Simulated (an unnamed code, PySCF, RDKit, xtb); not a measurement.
**BNH3ClO2: a search for the lowest isomer**

Given the formula BNH3ClO2 and nothing else, which arrangement of the atoms is the most stable in the gas at 298.15 K, and what are its properties?

The funnel: GFN2-xTB relaxations, single points with a density functional, relaxations at r2SCAN-D4/def2-SVP, harmonic vibrations, and a last energy at a higher level. All values are calculated.

7 further runs of the same task are left out: 7 set aside as unsound or not needed.

## 1. Possible bonding patterns

All bonding patterns within simple valence rules are listed by program: one Lewis structure each, at most two rings and one unusual centre or charged pair. O–O, O–halogen and N–halogen bonds and N–N–N chains are not drawn. That gives 26 candidates.

c015 ONB(O)Cl; c022 O[B@-]1(Cl)[NH2+]O1; c074 O/N=[O+]\[BH2-]Cl; c111 O/N=[O+]/[BH2-]Cl; c122 O=N[OH+][BH2-]Cl; c135 O[N@H+]1O[B@@H-]1Cl; c163 O=[N+](O)[BH2-]Cl; c222 [O-][NH2+]OBCl; c297 O/N=[B-](/[OH2+])Cl; c305 [O-][N@H+](O)BCl; c329 ON(O)BCl; c331 N=[O+][B@H-](O)Cl; c340 Cl[B@@H-]1ON[OH+]1; c341 [OH2+][B@-]1(Cl)NO1; c379 [O-][NH2+]B(O)Cl; c422 O[N@@]1[OH+][B@@H-]1Cl; c465 O=[B-](Cl)[NH2+]O; c642 O/N=[B-](\[OH2+])Cl; c689 O=[NH+][B@H-](O)Cl; c743 O[B@-]1(Cl)N[OH+]1; c764 O[N@]1[OH+][B@@H-]1Cl; c768 NOB(O)Cl; c856 O[N@@H+]1O[B@@H-]1Cl; c862 ONOBCl; c916 O=N[B@H-]([OH2+])Cl; c965 N[OH+][B-](=O)Cl.

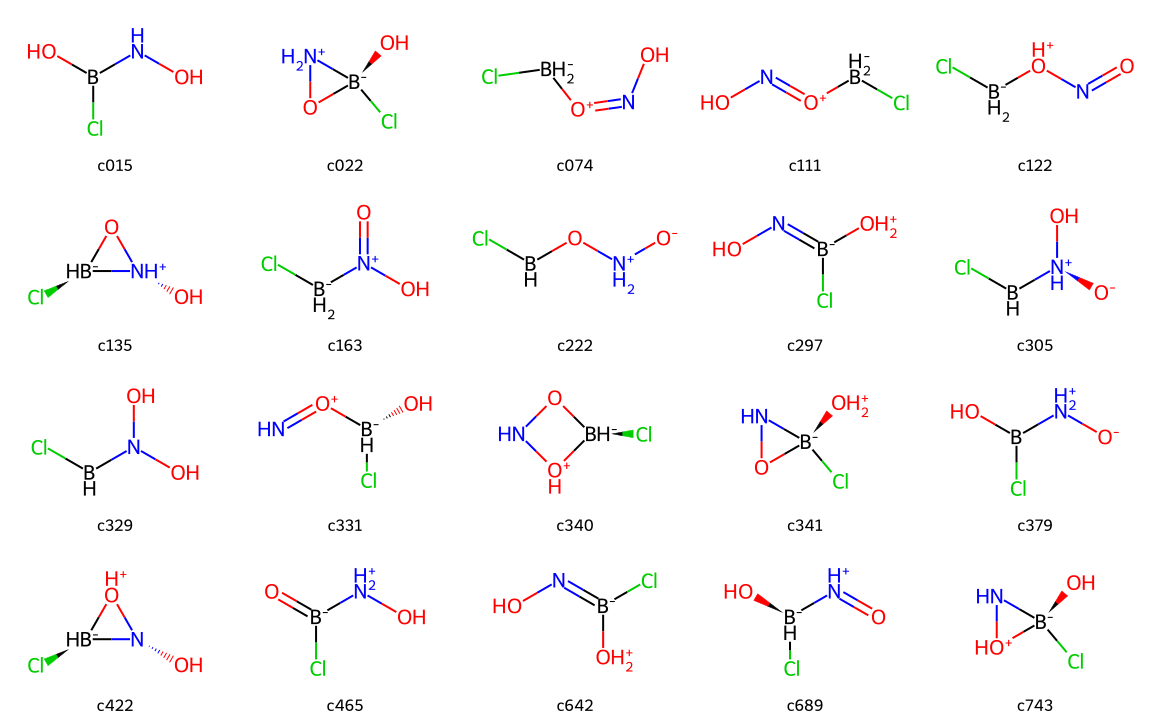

Structural formulas of the candidates (the first 20).

Candidates are built by distance geometry, with a force field where one applies, in up to four conformers (letters a to d). 3 starts with atoms placed at random are added, to find patterns that the rules miss.

## 2. Search with GFN2-xTB

All 54 starts are relaxed the same way. One of them, c300 (atoms placed at random), in full:

File start.xyz:

```xyz
8
c300
B     -0.821620     0.541580    -1.060160
Cl    -0.145530    -0.983830    -1.114720
N     -1.084690    -0.154200     2.080200
O     -1.883380    -0.828730    -0.002390
O     -0.561160    -0.560580     0.901520
H      1.075760    -0.691190    -1.454610
H     -0.621420     1.604370    -0.885320
H     -0.922180     0.907520     0.007430
```

Launch:

```console
$ xtb start.xyz --gfn 2 --opt
```

What it wrote, shortened:

```text
* xtb version 6.7.1
[...]
          :  # basis functions                  29          :
[...]
          :  # electrons                        30          :
[...]
          :  Hamiltonian                  GFN2-xTB          :
[...]
          :  net charge                          0          :
          :  unpaired electrons                  0          :
[...]
   *** convergence criteria satisfied after 22 iterations ***
[...]
   *** GEOMETRY OPTIMIZATION CONVERGED AFTER 91 ITERATIONS ***
[...]
   *** convergence criteria satisfied after 3 iterations ***
[...]
         ::                     SUMMARY                     ::
         :::::::::::::::::::::::::::::::::::::::::::::::::::::
         :: total energy             -18.225329091689 Eh    ::
         :: gradient norm              0.000871577570 Eh/a0 ::
         :: HOMO-LUMO gap              0.060203538456 eV    ::
         ::.................................................::
         :: SCC energy               -18.324048534485 Eh    ::
         :: -> isotropic ES            0.065324646760 Eh    ::
         :: -> anisotropic ES         -0.004792982136 Eh    ::
         :: -> anisotropic XC          0.002083598016 Eh    ::
         :: -> dispersion             -0.003195395686 Eh    ::
         :: repulsion energy           0.098719442796 Eh    ::
         :: add. restraining           0.000000000000 Eh    ::
         :: total charge              -0.000000000000 e     ::
         :::::::::::::::::::::::::::::::::::::::::::::::::::::
[...]
        15        1.5243           -0.3273553              -8.9078 (HOMO)
        16        0.4757           -0.3251429              -8.8476 (LUMO)
[...]
          | TOTAL ENERGY              -18.225329091689 Eh   |
          | GRADIENT NORM               0.000871577570 Eh/α |
          | HOMO-LUMO GAP               0.060203538456 eV   |
           -------------------------------------------------
[...]
```

## 3. Distinct minima at GFN2-xTB

54 of the 54 relaxations converged; 8 ended on a minimum already found. 46 distinct structures remain, the lowest 22 here:

| label | start | SMILES after | spin | energy (kcal/mol) | note |
| --- | --- | --- | --- | --- | --- |
| c768c | drawn | NOB(O)Cl | singlet | 0.0 |  |
| c768a | drawn | NOB(O)Cl | singlet | 0.4 |  |
| c768b | drawn | NOB(O)Cl | singlet | 1.0 |  |
| c015a | drawn | ONB(O)Cl | singlet | 3.7 |  |
| c015c | drawn | ONB(O)Cl | singlet | 4.2 |  |
| c015b | drawn | ONB(O)Cl | singlet | 5.9 |  |
| c379a | drawn | O[B@-]1(Cl)[NH2+]O1 | singlet | 14.9 | bonds changed |
| c465c | drawn | [NH2][OH].[O][B][Cl] ‡ | singlet | 23.1 | loosely bound |
| c465b | drawn | [NH2][OH].[O][B][Cl] ‡ | singlet | 25.3 | loosely bound |
| c965b | drawn | NO.O=BCl | singlet | 25.8 | fell apart |
| c965c | drawn | NO.O=BCl | singlet | 27.6 | fell apart |
| c965a | drawn | NO.O=BCl | singlet | 30.3 | fell apart |
| c341a | drawn | [OH2+][B@-]1(Cl)NO1 | singlet | 44.6 |  |
| c862c | drawn | ONOBCl | singlet | 46.2 |  |
| c862a | drawn | ONOBCl | singlet | 46.2 |  |
| c642a | drawn | O.O/N=B/Cl | singlet | 49.1 | fell apart |
| c340a | drawn | ONOBCl | singlet | 50.2 | bonds changed |
| c862b | drawn | ONOBCl | singlet | 51.6 |  |
| c329c | drawn | ON(O)BCl | singlet | 53.0 |  |
| c329b | drawn | ON(O)BCl | singlet | 53.3 |  |
| c856a | drawn | O[N@@H+]1O[B@@H-]1Cl | singlet | 53.6 |  |
| c689b | drawn | [Cl].[O][NH][BH][OH] ‡ | singlet | 54.1 | loosely bound |

‡ marks the bonded skeleton alone, with all bonds drawn single: no Lewis structure was assigned that passes a check against the bond lengths.

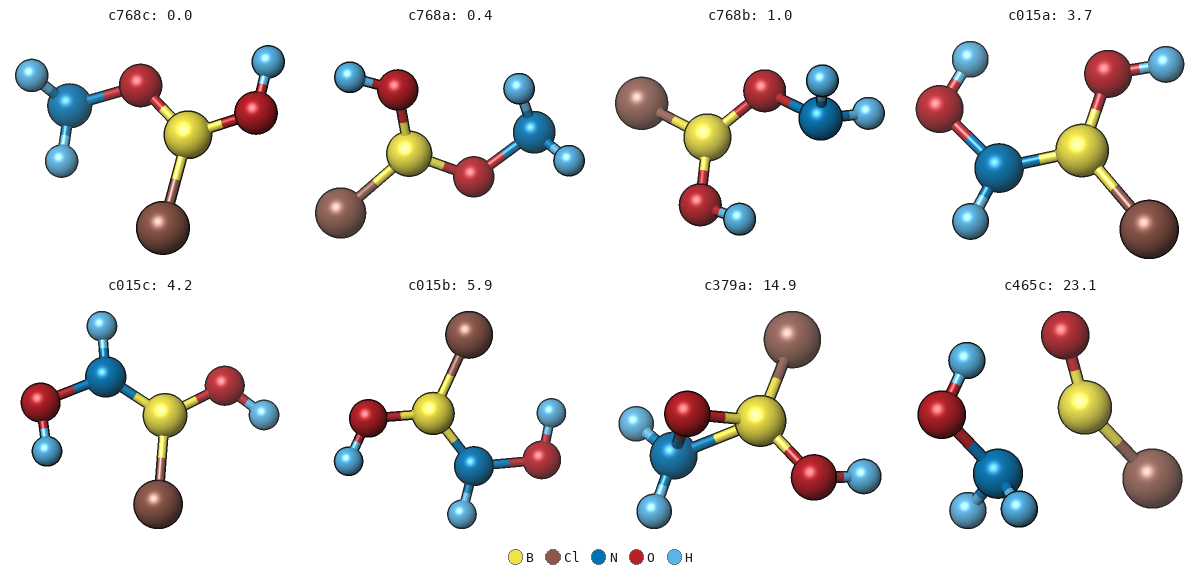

The 8 lowest minima that did not fall apart, with their GFN2-xTB energies in kcal/mol.

## 4. Screening with a density functional

A choice of the minima (the low ones first, few conformers of a pattern, up to a cap) and the lowest that fell apart get a single point at r2SCAN-D4/def2-SVP on the tight-binding geometry, and one at HF/STO-3G for comparison. The lowest singlets are also tried as triplets at the same geometry (label ending in t). Within 25 kcal/mol but not screened, among others: c768b, c015b. The first, c768c:

File input.yaml:

```yaml
crystal:
  periodic: [false, false, false]
  atoms:
    - {symbol: B, position_ang: [-0.416889, 1.782662, -0.650308]}
    - {symbol: Cl, position_ang: [0.887155, 2.041403, -1.785764]}
    - {symbol: N, position_ang: [-1.978611, 1.146234, -2.408414]}
    - {symbol: O, position_ang: [-1.622974, 1.332903, -1.043301]}
    - {symbol: O, position_ang: [-0.180504, 2.029719, 0.644597]}
    - {symbol: H, position_ang: [-2.215320, 0.158518, -2.495527]}
    - {symbol: H, position_ang: [-1.145280, 1.332616, -2.971105]}
    - {symbol: H, position_ang: [-0.918175, 1.889922, 1.239358]}
basis:
  gaussian:
    orbitals: def2-SVP
hamiltonian:
  xc: r2scan
  dispersion: d4
scf:
  lower_state_search: "off"
output: {orbitals: {seedname: orbitals}}
```

Launch:

```console
$ dft run input.yaml --threads 1 --pin off --max-ram 2610MiB --events-out events.jsonl --progress --plain --runs-dir runs
```

What it wrote, shortened:

```text
Warning: RAYON_NUM_THREADS=1 ignored (pool sized by the plan → 1); use --threads N
Functional definition: r2SCAN
  name "r2SCAN"
[...]
981 factors; their error is unknown
[...]
mean field -18821.29975383 eV, -691.6700084180 hartree, gradient 4.0e-6 eV, S^2 0.000000; 0 other end points of the search recorded, 0 dependent functions left out
reference -18821.29976179 eV, -691.6700087106 hartree; 24, 24 occupied and 65, 65 virtual orbitals, 981 factors
Total energy: -18821.33674994 eV, -691.6713680000 hartree
Checks for a lower state left out: stability, starts, cluster_reference, orbital_swaps, neighbouring_geometries, increment
```

Run time: 1.2 s. Hardware: 1 thread of Intel Xeon 6975P-C (Granite Rapids), shared host.

Relative energies in kcal/mol, each column from its lowest structure that stays in one piece:

```
 label                  SMILES     spin  GFN2-xTB  HF/STO-3G  r2SCAN-D4/def2-SVP
 c768c                NOB(O)Cl  singlet       0.0        0.0                 0.0
 c768a                NOB(O)Cl  singlet       0.4        0.2                 0.1
 c015a                ONB(O)Cl  singlet       3.7        8.3                 5.2
 c379a     O[B@-]1(Cl)[NH2+]O1  singlet      14.9        4.7                 5.8
 c015c                ONB(O)Cl  singlet       4.2        8.0                 5.8
 c465c  [NH2][OH].[O][B][Cl] ‡  singlet      23.1       46.0                28.8
 c965b                NO.O=BCl  singlet      25.8       60.0                44.2
c015at                ONB(O)Cl  triplet         –          –               127.3
c768ct                NOB(O)Cl  triplet         –          –               137.7
```

‡ marks the bonded skeleton alone, with all bonds drawn single: no Lewis structure was assigned that passes a check against the bond lengths.

## 5. Patterns that tight binding lost

Some ordinary bonding patterns rearranged or fell apart under GFN2-xTB. Their starts are relaxed at r2SCAN-D4/def2-SVP instead (label ending in r). The first, c465ar:

File input.yaml:

```yaml
crystal:
  periodic: [false, false, false]
  atoms:
    - {symbol: B, position_ang: [0.067418, 1.998142, -1.762163]}
    - {symbol: Cl, position_ang: [-1.475319, 1.129455, -1.283296]}
    - {symbol: N, position_ang: [1.430719, 1.397422, -1.417226]}
    - {symbol: O, position_ang: [0.035947, 3.129425, -2.371388]}
    - {symbol: O, position_ang: [2.105183, 1.143192, -2.567199]}
    - {symbol: H, position_ang: [1.315768, 0.429365, -0.921651]}
    - {symbol: H, position_ang: [2.014215, 2.014887, -0.830727]}
    - {symbol: H, position_ang: [2.961714, 0.776506, -2.324710]}
basis:
  gaussian: {orbitals: def2-SVP}
hamiltonian: {xc: r2scan, dispersion: d4}
scf: {lower_state_search: "off"}
relax: {f_tol: 0.01}
output: {orbitals: {seedname: orbitals}}
```

Launch:

```console
$ dft run input.yaml --threads 1 --pin off --max-ram 2610MiB --events-out events.jsonl --progress --plain --runs-dir runs
```

What it wrote, shortened:

```text
Warning: RAYON_NUM_THREADS=1 ignored (pool sized by the plan → 1); use --threads N
[...]
Functional definition: r2SCAN
  name "r2SCAN"
[...]
981 factors; their error is unknown
[...]
mean field -18818.98601286 eV, -691.5849800056 hartree, gradient 7.6e-6 eV, S^2 0.000000; 0 other end points of the search recorded, 0 dependent functions left out
[...]
reference -18818.98602088 eV, -691.5849803003 hartree; 24, 24 occupied and 65, 65 virtual orbitals, 981 factors
[...]
Atom 4 at     1.857922     0.341841    -2.250788 Å, force     0.001242     0.000538     0.001531 eV/Å
Atom 5 at     1.682473     1.443215    -0.562129 Å, force     0.000294    -0.000731    -0.000456 eV/Å
Atom 6 at     2.013231     2.331723    -1.917192 Å, force    -0.000527    -0.000410    -0.000046 eV/Å
Atom 7 at     2.810153     0.223155    -2.094912 Å, force    -0.001198     0.000022    -0.000691 eV/Å
Dipole moment:     1.464110    -0.472231     0.047967 e Å
Checks for a lower state left out: stability, starts, cluster_reference, orbital_swaps, neighbouring_geometries, increment
```

It took 46 s on 1 thread of Intel Xeon 6975P-C (Granite Rapids), shared host.

Energies at r2SCAN-D4/def2-SVP after that relaxation, from the lowest structure of the screen (which was not relaxed at this level):

```
 label             SMILES     spin  energy (kcal/mol)
c465ar  O=[B-](Cl)[NH2+]O  singlet               36.5
```

## 6. Third filter: density-functional geometries

5 candidates are relaxed at r2SCAN-D4/def2-SVP (chosen among the lowest in one piece). The first, c768c:

File input.yaml:

```yaml
crystal:
  periodic: [false, false, false]
  atoms:
    - symbol: B
      position_ang: [-0.416889, 1.782662, -0.650308]
    - symbol: Cl
      position_ang: [0.887155, 2.041403, -1.785764]
    - symbol: "N"
      position_ang: [-1.978611, 1.146234, -2.408414]
    - symbol: O
      position_ang: [-1.622974, 1.332903, -1.043301]
    - symbol: O
      position_ang: [-0.180504, 2.029719, 0.644597]
    - symbol: H
      position_ang: [-2.215320, 0.158518, -2.495527]
    - symbol: H
      position_ang: [-1.145280, 1.332616, -2.971105]
    - symbol: H
      position_ang: [-0.918175, 1.889922, 1.239358]
basis:
  gaussian: {orbitals: def2-SVP}
relax: {f_tol: 0.003}
scf: {lower_state_search: off}
hamiltonian: {xc: r2scan, dispersion: d4}
```

Launch:

```console
$ dft run input.yaml --threads 1 --pin off --max-ram 2610MiB --events-out events.jsonl --progress --plain --runs-dir runs
```

What it wrote, shortened:

```text
Warning: RAYON_NUM_THREADS=1 ignored (pool sized by the plan → 1); use --threads N
[...]
Functional definition: r2SCAN
  name "r2SCAN"
[...]
981 factors; their error is unknown
[...]
mean field -18821.29975361 eV, -691.6700084099 hartree, gradient 9.7e-6 eV, S^2 0.000000; 0 other end points of the search recorded, 0 dependent functions left out
[...]
reference -18821.29976157 eV, -691.6700087026 hartree; 24, 24 occupied and 65, 65 virtual orbitals, 981 factors
[...]
Atom 4 at    -0.179508     2.049461     0.675824 Å, force     0.000021    -0.000839    -0.000198 eV/Å
Atom 5 at    -2.535905     0.437278    -2.487612 Å, force     0.000947     0.000493    -0.000342 eV/Å
Atom 6 at    -1.018170     0.836932    -2.916224 Å, force    -0.001619     0.000175     0.000124 eV/Å
Atom 7 at    -0.937588     1.760612     1.202406 Å, force    -0.000122     0.000304     0.000045 eV/Å
Dipole moment:    -0.345487    -0.473410     0.020546 e Å
Checks for a lower state left out: stability, starts, cluster_reference, orbital_swaps, neighbouring_geometries, increment
```

It took 39 s on 1 thread of Intel Xeon 6975P-C (Granite Rapids), shared host.

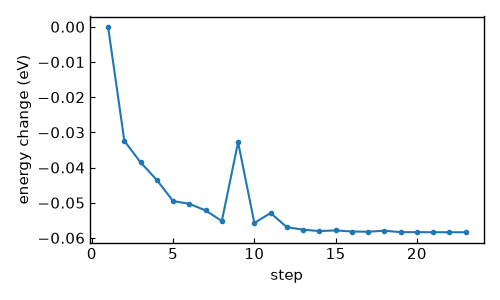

Energy along the run, all evaluated steps.

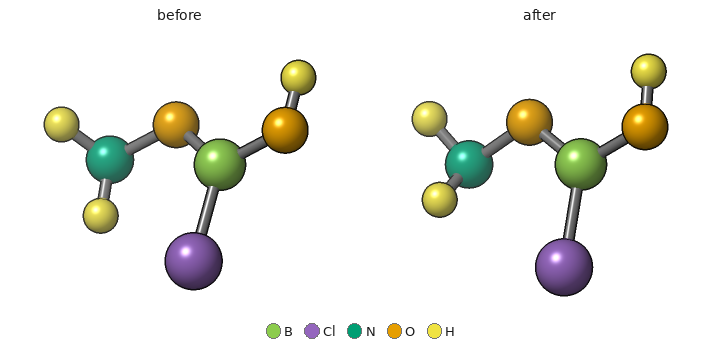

Before and after, at one scale.

After the run. Bond lengths: B1–Cl2 1.774 Å, B1–O4 1.359 Å, N3–O4 1.437 Å, B1–O5 1.352 Å, N3–H6 1.023 Å, N3–H7 1.028 Å, O5–H8 0.967 Å. Angles: Cl2–B1–O4 121.6°, Cl2–B1–O5 118.7°, O4–B1–O5 119.6°, B1–O4–N3 119.5°, O4–N3–H6 101.5°, O4–N3–H7 105.0°, B1–O5–H8 111.3°, H6–N3–H7 105.0°.

[end of part 1 of 3]
